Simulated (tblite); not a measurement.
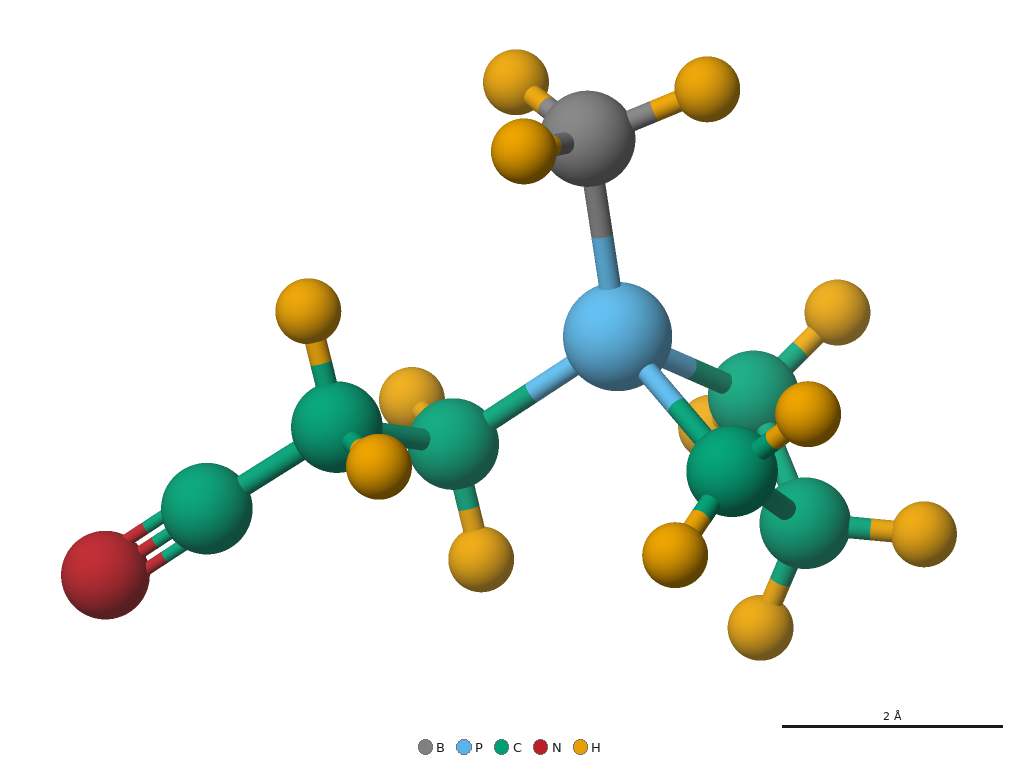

A ball-and-stick model of a molecule. Multiple sticks mark multiple bonds (one Kekulé form).

Computed geometry: GFN2-xTB optimisation. A GFN2-xTB frequency run at this geometry shows a minimum.

### Which formula does it have?

C₆H₁₃BNP, 22 atoms: 6 carbon, 13 hydrogen, 1 boron, 1 nitrogen and 1 phosphorus.

### Describe its rings.

Independent rings (smallest set): 1 of 4 members.

The GFN2-xTB harmonic vibrations run behind this (22 atoms in its input) needed 0.6 s of wall time on one thread of AMD EPYC 9R45, with a peak memory of 0.18 GiB. The host was shared with other jobs, which can slow a run.
